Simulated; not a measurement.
# NaTaS3 (model cell, started as cubic perovskite with Ta in the octahedra): following an unstable mode, part 2 of 2

Which phase does NaTaS3 (model cell, started as cubic perovskite with Ta in the octahedra) fall into along its unstable mode, and how much energy does it gain?

DFT PBE, scalar-relativistic, plane waves, PAW; PAW set soft_1.

So far, highest frequency on the path or at a solved wavevector (cm⁻¹): step 2 (the dispersion) 493. Also lowest frequency on the path (cm⁻¹): step 2 -143.

The structure was built from a prototype and need not be the compound's stable phase.

## (5) Energy along the mode, all amplitudes (two of the runs are shown above)

An imaginary frequency means negative curvature, so the energy should fall and then rise again as anharmonic terms take over.

This step gave:

```
depth at the lowest point sampled  : 1.117 meV/atom
largest atomic shift at that point : 0.04 Å
```

The energy from the parent by largest atomic shift:

```
largest atomic shift (Å)  energy from the parent (meV/atom)
                  0.0000                                  0
                  0.0400                              -1.12
                  0.0800                               1.01
                  0.1400                               21.1
```

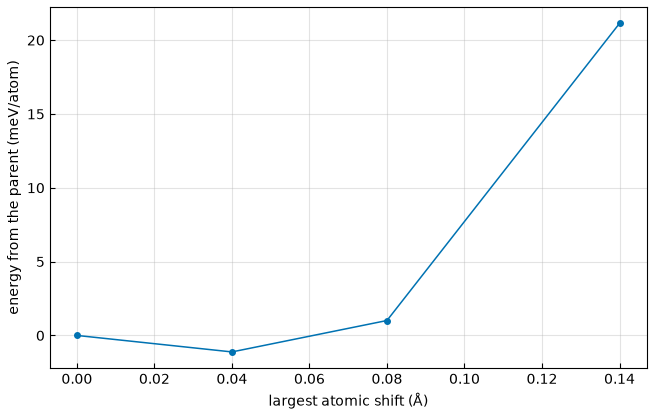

Energy from the parent, plotted against largest atomic shift.

Displacement at unit largest shift by atom:

```csv
atom,x (Å),y (Å),z (Å),size
Na1,0.00,0.00,0.00,0.00
Na2,0.00,0.00,0.00,0.00
Ta3,0.00,0.00,0.00,0.00
Ta4,0.00,0.00,0.00,0.00
S5,0.00,0.00,0.00,0.00
S6,0.00,0.00,0.00,0.00
S7,0.00,1.00,0.00,1.00
S8,0.00,-1.00,0.00,1.00
S9,-1.00,0.00,0.00,1.00
S10,1.00,0.00,0.00,1.00
```

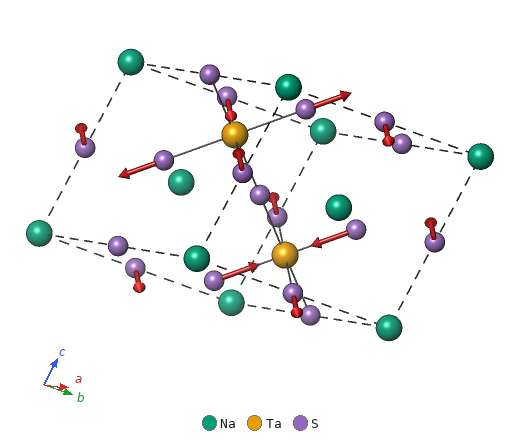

Displacement at unit largest shift as arrows, the longest 1 Å. Some periodic images of atoms are drawn too.

The lowest of the steps tried is at 0.04 Å, 1.12 meV/atom below the parent; the bottom of the well need not coincide with a step.

## (6) Relaxing from the distorted cell

Starting from the lowest point found, all atoms and the cell are let go, so that strain and other modes of the same symmetry can join in.

The input, input.yaml:

```yaml
crystal:
  lattice:
    - [4.8341712185, 4.8341712185, 0.0]
    - [4.8341712185, 0.0, 4.8341712185]
    - [4.8341712185, 0.0, -4.8341712185]
  atoms:
    - { symbol: Na, position: [0.0, 0.0, 0.0] }
    - { symbol: Na, position: [0.0, 0.5, 0.5] }
    - { symbol: Ta, position: [0.5, 0.25, 0.75] }
    - { symbol: Ta, position: [0.5, 0.75, 0.25] }
    - { symbol: S, position: [0.5, 0.0, 0.0] }
    - { symbol: S, position: [0.5, 0.5, 0.5] }
    - { symbol: S, position: [0.0082744277, 0.4958627862, -0.0041372138] }
    - { symbol: S, position: [-0.0082744277, 0.0041372138, 0.5041372138] }
    - { symbol: S, position: [0.5, -0.0041372138, 0.4958627862] }
    - { symbol: S, position: [0.5, 0.5041372138, 0.0041372138] }
kpoints:
  mp_grid: { grid: [8, 8, 8] }
hamiltonian:
  xc: pbe
  pseudopotentials: { kind: paw, paw: { folder: soft_1 } }
scf:
  occupations: { method: methfessel_paxton, width: 0.2 }
output:
  forces: true
  stress: true
  eigenvalues: true
relax:
  adjacent_minimum: "off"
  f_tol: 0.002
  max_steps: 120
  cell: { stress_tol: 0.03 }
```

On the command line:

```bash
dft run input.yaml --threads 4 --pin off --max-ram 16384MiB --backend cpu --events-out ev --progress --plain --runs-dir out
```

Numbers of over 12 decimals in the logs are rounded to 6 here.

The log of the run:

```text
[...]
Crystal: 10 atoms, lattice volume = 225.942 Å³
Basis set: ecut = 420 eV, 4477 PW (Γ), exchange–correlation on 96×96×96 points (8 copies of the dense FFT grid, shifted against one another)
Bands: 50, of which v1, the nominal top of the filled ones, is band 40 counted from 1 (39 counted from 0)
Symmetry: 16 space group operations
[...]
k-points: 59 of 512
[...]
SCF iter   1: F=—  HF=-28261.034966 eV  |F-HF|=—  |Δ(HF+E_count)|=         —  Δρ=3.75e-2  dr2=2.19e0  ethr=3.10e-3  ⟨swp⟩=8.1  Hψ=12457  notcnv=0
[...]
SCF iter   8: F=-28260.260197 eV  HF=-28260.260197 eV  |F-HF|=1.66e-8  |Δ(HF+E_count)|=   5.92e-8  S|Δr|=    0.00e0  Δρ=4.26e-6  dr2=7.57e-8  ethr=1.25e-10  ⟨swp⟩=11.6  Hψ=15627  notcnv=0
SCF 1 converged in 8 iterations: F = -28260.260197 eV  dr2 = 7.57e-8
[...]
relax step   1: F+E_penalty+E_count = -28260.26019658 eV  Δ(F+E_penalty+E_count) = +0.000e0 eV  max|allowed force component| = 1.863e-2 eV/Å  Δτ_max = 0.0000 Å  P = +0.047 GPa  Ω = 225.942 Å³  (8 SCF iters, dr2 threshold 1.00e-7 eV, accepted)
Crystal: 10 atoms, lattice volume = 226.116 Å³
[...]
SCF iter   5: F=-28260.260350 eV  HF=-28260.260350 eV  |F-HF|=7.89e-10  |Δ(HF+E_count)|=   3.47e-8  S|Δr|=    0.00e0  Δρ=1.28e-6  dr2=4.44e-9  ethr=2.71e-11  ⟨swp⟩=3.9  Hψ=12251  notcnv=0
SCF 2 converged in 5 iterations: F = -28260.260350 eV  dr2 = 4.44e-9
relax step   2: F+E_penalty+E_count = -28260.26035015 eV  Δ(F+E_penalty+E_count) = -1.536e-4 eV  max|allowed force component| = 1.539e-2 eV/Å  Δτ_max = 0.0013 Å  P = -0.009 GPa  Ω = 226.116 Å³  energy of the carried Pulay correction = -1.863e-5 eV  (5 SCF iters, dr2 threshold 2.17e-8 eV, accepted)
Crystal: 10 atoms, lattice volume = 226.133 Å³
[...]
SCF iter   6: F=-28260.260441 eV  HF=-28260.260441 eV  |F-HF|=2.11e-10  |Δ(HF+E_count)|=   2.18e-9  S|Δr|=    0.00e0  Δρ=5.06e-7  dr2=5.56e-10  ethr=1.85e-11  ⟨swp⟩=5.4  Hψ=10457  notcnv=0
[...]
SCF 3 converged in 6 iterations: F = -28260.260441 eV  dr2 = 5.56e-10
relax step   3: F+E_penalty+E_count = -28260.26044094 eV  Δ(F+E_penalty+E_count) = -9.079e-5 eV  max|allowed force component| = 3.279e-3 eV/Å  Δτ_max = 0.0024 Å  P = +0.002 GPa  Ω = 226.133 Å³  energy of the carried Pulay correction = -2.041e-5 eV  (6 SCF iters, dr2 threshold 1.48e-8 eV, accepted)
[...]
relax step   4: F+E_penalty+E_count = -28260.26044370 eV  Δ(F+E_penalty+E_count) = -2.762e-6 eV  max|allowed force component| = 1.976e-4 eV/Å  Δτ_max = 0.0006 Å  P = -0.005 GPa  Ω = 226.164 Å³  energy of the carried Pulay correction = -2.367e-5 eV  (5 SCF iters, dr2 threshold 6.72e-10 eV, accepted)
[...]
SCF iter   6: F=-28260.260475 eV  HF=-28260.260475 eV  |F-HF|=3.64e-12  |Δ(HF+E_count)|=  1.82e-11  S|Δr|=    0.00e0  Δρ=3.24e-8  dr2=2.50e-12  ethr=1.00e-12  ⟨swp⟩=6.7  Hψ=11002  notcnv=0
SCF 5 converged in 6 iterations: F = -28260.260475 eV  dr2 = 2.50e-12
relax step   5: F+E_penalty+E_count = -28260.26047455 eV  Δ(F+E_penalty+E_count) = -3.085e-5 eV  max|allowed force component| = 1.838e-4 eV/Å  Δτ_max = 0.0000 Å  P = -0.005 GPa  Ω = 226.164 Å³  stress off target by 5.70e-3 GPa  SCF on the basis re-selected at this cell (its energy is not comparable with the rows above)  (6 SCF iters)
basis re-selected at this cell: Δ(F+E_penalty+E_count) = -3.085e-5 eV, ΔP = -0.000 GPa vs the last step (what re-selecting the basis moved, of the pressure what is left beyond the Pulay correction that the steps carried, after the strain that the cell walked since its last selection, with what the two solves' SCF thresholds leave and, on support functions, any second-order correction that the steps lacked; it is no m [...]
SCF converged after 6 iterations
[...]
Free energy (F): -28260.260475 eV
[...]
Internal energy: -28260.269944 eV  (E = F + TS)
E sigma→0 (E₀):  -28260.262842 eV
Entropy (-TS):   0.009469 eV (0.947 meV/atom)
Fermi energy:    6.204159 eV
[...]
--- Forces (eV/Å), atoms counted from 1 ---
  atom   1  Na     0.00000000     0.00000000     0.00000000
  atom   2  Na     0.00000000     0.00000000     0.00000000
  atom   3  Ta     0.00000000     0.00000000     0.00000000
  atom   4  Ta     0.00000000     0.00000000     0.00000000
  atom   5  S      0.00000000     0.00000000     0.00000000
  atom   6  S      0.00000000     0.00000000     0.00000000
  atom   7  S      0.00000000    -0.00018380     0.00000000
  atom   8  S      0.00000000     0.00018380     0.00000000
  atom   9  S      0.00018380     0.00000000     0.00000000
  atom  10  S     -0.00018380     0.00000000     0.00000000
  max |Σ_I F_I| component: 5.20e-18 eV/Å
--- Stress (GPa, compression-positive) ---
       -0.005035      -0.000000       0.000000
       -0.000000      -0.005035       0.000000
        0.000000       0.000000      -0.005702
  P = ⅓ Tr σ = -0.0053 GPa (-0.053 kbar)
--- Band table (eV; the first three rows and the last of 59) ---
  k-point 0: bands = [... 36 lower, 5.5435, 5.6334, 5.6958, 5.6958, 6.3440, 6.3440, 6.4019, 8.1753, ... 6 higher]
  k-point 1: bands = [... 36 lower, 5.3551, 5.9726, 6.0670, 6.0808, 6.2906, 6.3038, 6.4022, 8.4444, ... 6 higher]
  k-point 2: bands = [... 36 lower, 5.1614, 5.8766, 5.9091, 6.0543, 6.6039, 6.7468, 6.7749, 8.4575, ... 6 higher]
  k-point 58: bands = [... 36 lower, 4.5216, 4.5216, 5.5521, 5.5521, 7.4476, 7.4476, 8.5720, 8.5720, ... 6 higher]
--- Relaxed structure (4 steps of the walk, 4 accepted, 1 SCFs on fresh bases) ---
  F+E_penalty+E_count = -28260.26047455 eV   max|allowed force component| = 1.838e-4 eV/Å   (the final SCF, on the basis selected at the relaxed cell)
  cell:  # Å, volume = 226.1635 Å³
    - [4.837792, 4.837792, 0.0]
    - [4.837792, 0, 4.831682]
    - [4.837792, 0, -4.831682]
  atoms:
    - { symbol: Na, position: [0, 0, 0] }
    - { symbol: Na, position: [0, 0.5, 0.5] }
    - { symbol: Ta, position: [0.5, 0.25, 0.75] }
    - { symbol: Ta, position: [0.5, 0.75, 0.25] }
    - { symbol: S, position: [0.5, 0, 0] }
    - { symbol: S, position: [0.5, 0.5, 0.5] }
    - { symbol: S, position: [0.00914792, 0.495426, -0.00457396] }
    - { symbol: S, position: [-0.00914792, 0.00457396, 0.504574] }
    - { symbol: S, position: [0.5, -0.00457396, 0.495426] }
    - { symbol: S, position: [0.5, 0.504574, 0.00457396] }
```

Run time: 54 s. Hardware: 4 threads of Arm Neoverse V1, shared host; peak memory 0.92 GiB.

Little changed from the start: no atom moved by 0.005 Å and no cell edge by 0.1 %.

Numbers from this step:

```
pressure          : -0.005257 GPa
volume per atom   : 22.62 Å³
gap on the k-mesh : 0.1413 eV
```

The distorted start has space group I4/mcm; the relaxation ends in I4/mcm.

## (7) The new phase in its own primitive cell

The relaxed structure is symmetrised, reduced to its primitive cell and relaxed tightly, as its phonons need.

The input, input.yaml:

```yaml
crystal:
  lattice:
    - [-3.4208351974, 3.4208351974, 4.8316816546]
    - [3.4208351974, -3.4208351974, 4.8316816546]
    - [3.4208351974, 3.4208351974, -4.8316816546]
  atoms:
    - { symbol: Na, position: [0.75, 0.75, 0.0] }
    - { symbol: Na, position: [0.25, 0.25, 0.0] }
    - { symbol: Ta, position: [0.0, 0.5, 0.5] }
    - { symbol: Ta, position: [0.5, 0.0, 0.5] }
    - { symbol: S, position: [0.75, 0.25, 0.5] }
    - { symbol: S, position: [0.25, 0.75, 0.5] }
    - { symbol: S, position: [0.7545739601, 0.2545739601, 0.0091479202] }
    - { symbol: S, position: [0.2454260399, 0.7454260399, 0.9908520798] }
    - { symbol: S, position: [0.2545739601, 0.2454260399, 0.5] }
    - { symbol: S, position: [0.7454260399, 0.7545739601, 0.5] }
kpoints:
  mp_grid: { grid: [6, 6, 6] }
hamiltonian:
  xc: pbe
  pseudopotentials: { kind: paw, paw: { folder: soft_1 } }
scf:
  occupations: { method: methfessel_paxton, width: 0.2 }
output:
  forces: true
  stress: true
  eigenvalues: true
relax:
  adjacent_minimum: "off"
  f_tol: 0.001
  max_steps: 60
  cell: { stress_tol: 0.01 }
```

The log of the run:

```text
[...]
Crystal: 10 atoms, lattice volume = 226.164 Å³
Basis set: ecut = 420 eV, 4477 PW (Γ), exchange–correlation on 96×96×96 points (8 copies of the dense FFT grid, shifted against one another)
Bands: 50, of which v1, the nominal top of the filled ones, is band 40 counted from 1 (39 counted from 0)
Symmetry: 16 space group operations
[...]
k-points: 30 of 216
[...]
- { symbol: Na, position: [0.250000, 0.250000, 0] }
    - { symbol: Ta, position: [0, 0.5, 0.5] }
    - { symbol: Ta, position: [0.5, 0, 0.5] }
    - { symbol: S, position: [0.750000, 0.25, 0.5] }
    - { symbol: S, position: [0.25, 0.750000, 0.5] }
    - { symbol: S, position: [0.754769, 0.254769, 0.00953854] }
    - { symbol: S, position: [0.245231, 0.745231, 0.990461] }
    - { symbol: S, position: [0.254769, 0.245231, 0.5] }
    - { symbol: S, position: [0.745231, 0.754769, 0.5] }
[key lines of the parts left out:]
SCF converged after 7 iterations
Free energy (F): -28260.259666 eV
Fermi energy:    6.223337 eV
P = ⅓ Tr σ = -0.0038 GPa (-0.038 kbar)
```

Run time: 23 s. Hardware: 4 threads; peak memory 0.76 GiB; 89 s of CPU time.

Little changed from the start: no atom moved by 0.005 Å and no cell edge by 0.1 %.

Numbers from this step:

| Item | Value |
| --- | --- |
| pressure | -0.003832 GPa |
| volume per atom | 22.63 Å³ |
| gap on the k-mesh | 0.1932 eV |
| direct gap on mesh | 0.2222 eV |

The largest force component left is 0.71 meV/Å and the pressure is -0.004 GPa, within the tolerances set. The cell now holds 22.63 Å³/atom.

## (8) Modes of the new phase, k-mesh 6×6×6

A relaxed structure may still be a saddle point, so its zone-centre modes are computed. No field response is asked.

The input, input.yaml:

```yaml
crystal:
  lattice:
    - [-3.4212871594, 3.4212871594, 4.8332400076]
    - [3.4212871594, -3.4212871594, 4.8332400076]
    - [3.4212871594, 3.4212871594, -4.8332400076]
  atoms:
    - { symbol: Na, position: [0.75, 0.75, 0.0] }
    - { symbol: Na, position: [0.25, 0.25, 0.0] }
    - { symbol: Ta, position: [0.0, 0.5, 0.5] }
    - { symbol: Ta, position: [0.5, 0.0, 0.5] }
    - { symbol: S, position: [0.75, 0.25, 0.5] }
    - { symbol: S, position: [0.25, 0.75, 0.5] }
    - { symbol: S, position: [0.7547692693, 0.2547692693, 0.0095385386] }
    - { symbol: S, position: [0.2452307307, 0.7452307307, 0.9904614614] }
    - { symbol: S, position: [0.2547692693, 0.2452307307, 0.5] }
    - { symbol: S, position: [0.7452307307, 0.7547692693, 0.5] }
kpoints:
  mp_grid: { grid: [6, 6, 6] }
hamiltonian:
  xc: pbe
  pseudopotentials: { kind: paw, paw: { folder: soft_1 } }
scf:
  occupations: { method: methfessel_paxton, width: 0.2 }
output:
  eigenvalues: true
phonons:
  method: dfpt
```

The log of the run:

```text
[...]
Crystal: 10 atoms, lattice volume = 226.296 Å³
Basis set: ecut = 420 eV, 4477 PW (Γ), exchange–correlation on 96×96×96 points (8 copies of the dense FFT grid, shifted against one another)
Bands: 50, of which v1, the nominal top of the filled ones, is band 40 counted from 1 (39 counted from 0)
Symmetry: 16 space group operations
k-points: 112 of 216 (irreducible under 1 space group operation, time reversal used)
[...]
SCF iter   1: F=—  HF=-28261.041073 eV  |F-HF|=—  |Δ(HF+E_count)|=         —  Δρ=3.76e-2  dr2=2.22e0  ethr=3.10e-3  ⟨swp⟩=7.9  Hψ=23246  notcnv=0
[...]
SCF iter  11: F=-28260.259666 eV  HF=-28260.259666 eV  |F-HF|=3.64e-12  |Δ(HF+E_count)|=  3.86e-10  S|Δr|=    0.00e0  Δρ=5.02e-8  dr2=6.86e-12  ethr=1.00e-12  ⟨swp⟩=13.9  Hψ=33315  notcnv=0
SCF 1 converged in 11 iterations: F = -28260.259666 eV  dr2 = 6.86e-12
[...]
DFPT response loops at Γ: preconditioner auto → Kerker (q_TF=auto, 2.294 Å⁻¹) (partly filled bands, converged f_vac=0.031); β = 1.00, the filter's whole step (`scf.mixing.beta` (0.50) is not read by the response loops under this deck's `scf.mixing.preconditioner`; to damp them name `kerker` or `kerker_dos`, under which they read `scf.mixing.beta`, and type it under 1.00, their step now; both keys bind the ground state too); Broyden in place of MSR1
SCF converged after 11 iterations
[...]
Free energy (F): -28260.259666 eV
[...]
Internal energy: -28260.271366 eV  (E = F + TS)
E sigma→0 (E₀):  -28260.262591 eV
Entropy (-TS):   0.011700 eV (1.170 meV/atom)
Fermi energy:    6.223336 eV
[...]
--- Band table (eV; the first three rows and the last of 112) ---
  k-point 0: bands = [... 36 lower, 5.5391, 5.6127, 5.6796, 5.6796, 6.3439, 6.3439, 6.4028, 8.1564, ... 6 higher]
  k-point 1: bands = [... 36 lower, 5.3587, 5.6924, 5.9082, 5.9383, 6.3381, 6.7793, 6.8110, 8.1800, ... 6 higher]
  k-point 2: bands = [... 36 lower, 4.9512, 5.3633, 5.3653, 5.7183, 6.3268, 7.9814, 7.9894, 8.1979, ... 6 higher]
  k-point 111: bands = [... 36 lower, 4.5492, 5.3635, 5.3635, 5.6590, 6.3863, 8.1920, 8.5399, 8.5399, ... 6 higher]
--- Phonons (Γ-DFPT): 8 representative perturbations + reference, on 112 of 216 k-points (Σ response iterations 28) ---
  k mesh reduced under 1 symmetry operation, with k and −k counted as one. Each operation leaves every solved perturbation unchanged. A smaller set is not used because it would not reduce the number of displacements times k-points to solve
  ASR residual: 9.777e-5 → 0.000e0 eV/Å²; symmetrization residual: 1.242e-5 eV/Å²
  ASR residual per site (eV/Å²): 8.36e-5 8.36e-5 9.78e-5 9.78e-5 3.51e-5 3.51e-5 5.51e-6 5.51e-6 5.51e-6 5.51e-6
  Γ frequencies (cm⁻¹): -102.72 -102.72 -97.85 -39.49 -39.49 -38.80 -20.00 -20.00 -17.92 0.00 0.00 0.00 19.98 41.57 41.57 84.85 95.74 95.74 97.00 162.81 163.62 163.62 205.42 207.07 207.07 238.98 332.53 339.90 339.90 492.91
  non-analytic LO–TO correction: not included (Born effective charges unavailable; polar crystals: no LO–TO splitting at Γ)
```

It took 6.4 min on 4 threads; peak memory 3.7 GiB.

Numbers from this step:

* sum-rule residual before enforcement: 9.78e-5 eV/Å²
* point group: 4/mmm
* highest optical mode at the zone centre (no LO-TO term): 492.9 cm⁻¹
* lowest optical zone-centre mode: -102.7 cm⁻¹

Patterns of degenerate modes are one choice out of their space. The modes at Γ (shares of kinetic energy by element, %) (negative means imaginary):

```
mode  frequency (cm⁻¹)  symmetry  Na %  Ta %  S %
   1            -102.7        Eg     0     0  100
   2            -102.7        Eg     0     0  100
   3             -97.8       B1g     0     0  100
   4             -39.5        Eu    91     2    7
   5             -39.5        Eu    91     2    7
   6             -38.8       A2u    89     1   10
   7             -20.0        Eg   100     0    0
   8             -20.0        Eg   100     0    0
   9             -17.9       A2g   100     0    0
  10               0.0  acoustic     8    60   32
  11               0.0  acoustic     8    60   32
  12               0.0  acoustic     8    60   32
  13              20.0       A2u     4    37   59
  14              41.6        Eu     1    41   58
  15              41.6        Eu     1    41   58
  16              84.8       B2g     0     0  100
  17              95.7        Eu     0     0  100
  18              95.7        Eu     0     0  100
  19              97.0       B1u     0     0  100
  20             162.8       B1u     0   100    0
  21             163.6        Eu     0    92    8
  22             163.6        Eu     0    92    8
  23             205.4       A2g     0     0  100
  24             207.1        Eg     0     0  100
  25             207.1        Eg     0     0  100
  26             239.0       A1g     0     0  100
  27             332.5       A2u     0     1   99
  28             339.9        Eu     0     4   96
  29             339.9        Eu     0     4   96
  30             492.9       B2g     0     0  100
```

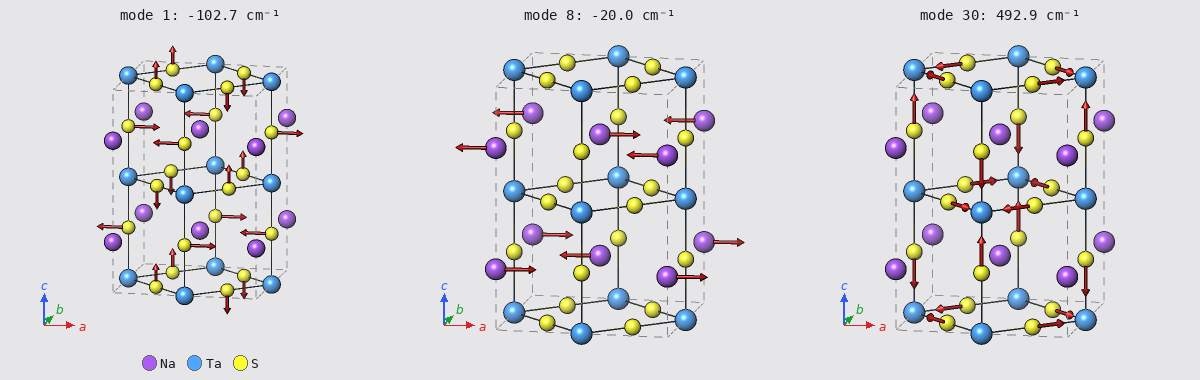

Displacement patterns of modes 1, 8 and 30 at Γ; arrows are exaggerated. Some periodic images of atoms are drawn too.

Before it was imposed, the acoustic sum rule was missed by 9.8e-5 eV/Å². Small misses are needed for a sound result but don't prove that mesh and cutoff are converged. The lowest optical mode is imaginary, 102.7i cm⁻¹, so the energy falls along it.

## (9) Results

* unstable mode of the parent: q = (-0.5, -0.5, -0.5), 143i cm⁻¹
* depth at the lowest point sampled: 1.12 meV/atom
* largest atomic shift at that point: 0.04 Å
* space group reached (within 0.01 Å): I4/mcm
* energy gained over the parent (first relaxation, on the mesh of the frozen mode): 1.20 meV/atom
* volume per atom, phase reached: 22.6 Å³
* gap on the k-mesh, phase reached: 0.193 eV
* lowest optical zone-centre mode, phase reached: -103 cm⁻¹
* highest optical mode at the zone centre (no LO-TO term), phase reached: 493 cm⁻¹

In words: Along this mode the structure falls into I4/mcm, 1.20 meV/atom below the parent. At the parent's cell the well is 1.117 meV/atom deep on the steps tried, with its lowest point at a shift of 0.04 Å. Relaxing atoms and cell changes the gain by +0.08 meV/atom against the lowest step (energies at zero smearing). The new phase still has an imaginary mode at the zone centre of its cell, so it is a saddle point on the way to a lower structure. Of the 6 patterns followed to their end from this parent, this one ends 78.3 meV/atom above the lowest, Imma. Another end point lies within 1 meV/atom; how such a difference moves with mesh and cutoff was not tested. Each path keeps the symmetry of its pattern, so a lower phase may lie along a pattern not tried. With no gap, or one that is small against the smearing, the frequencies hang on the k mesh and the smearing, most of all near Kohn anomalies. Spin-orbit coupling is left out, which can matter for the heavy elements here. A phonon run warned that its eigensolver left some bands unconverged in a pass. The starting cell was built on a prototype and not taken from a measurement, so the phase need not exist.

[Logs are printed without paths, hosts, clocks, repeated set-up lines and the standing remarks that a program may print on its own settings, such as how far it seeks lower states.]

[Hosts, paths, dates, database ids (printed as entryN), source tags and the programs' standing remarks are cut or masked in the printed files.]
